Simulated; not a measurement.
**Single-point calculation of HfS₂**

The run: single-point calculation of HfS₂ (slab, 6 atoms in the cell). Method and program: DFT, PBE, dispersion d3bj, plane waves, PAW.

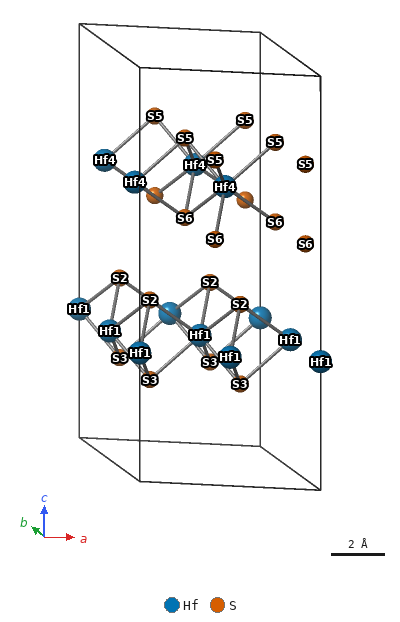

The input geometry (ball-and-stick view of the 2 × 2 repeat of the cell, with the vacuum cut short, seen slightly off an axis; atoms are numbered from 1 in the order of the input). Near neighbours in the crystal (not all of them lie inside the picture): Hf has 6 S at 2.56 Å; S has 3 Hf at 2.56 Å.

Input:
```yaml
crystal:
  lattice:
    - [3.5127983416, 0.0, 0.0]
    - [-1.7563991708, 3.0421726023, 0.0]
    - [0.0, 0.0, 23.7798913898]
  atoms:
    - { symbol: Hf, position: [0.0, 0.0, 0.2552684749] }
    - { symbol: S, position: [0.3333333333, 0.6666666667, 0.3211089367] }
    - { symbol: S, position: [0.3333333333, 0.6666666667, 0.1892355153] }
    - { symbol: Hf, position: [1.1666666667, 1.6666666667, 0.5152951287] }
    - { symbol: S, position: [0.8333333333, 1.0, 0.5813219846] }
    - { symbol: S, position: [0.8333333333, 1.0, 0.4494482813] }
basis:
  ecutwfc: 420
kpoints:
  mp_grid: { grid: [9, 9, 1] }
hamiltonian:
  xc: pbe
  dispersion: d3bj
scf:
  max_iter: 80
output:
  forces: true
  eigenvalues: true
efield:
  axis: 3
  dipole_correction: true
  ramp_width: 0.04
```

Run on 1 thread of Intel Xeon (Granite Rapids), 32 GiB of memory available, shared host.

Run as:
```bash
dft run input.yaml --threads 1 --pin off --max-ram 3072MiB --backend cpu --events-out ev --progress --plain --runs-dir out
```

Log:
```
Error: YAML parse error: `scf.occupations.method` is required: fixed only where the cell keeps a band gap throughout the run, explicit beside scf.occupations.values (under evaluate: without them), else a smearing such as fermi_dirac (scf.occupations.width is optional; its entry in the input reference gives the default)
```

What the run reported:

| quantity | value |
| --- | --- |
| outcome | refused by the program |

A setting was made wrong on purpose: no occupation method (`scf.occupations`). The program refused the input: “YAML parse error: `scf.occupations.method` is required: fixed only where the cell keeps a band gap throughout the run, explicit beside scf.occupations.values (under evaluate: without them), else a smearing such as fermi_dirac (scf.occupations.width is optional; its entry in the input reference gives the default)”

The run behind this (6 atoms in its input) lasted 0.02 s of wall time on one thread of Intel Xeon 6975P-C (Granite Rapids). The machine was shared, and the program was a development build.
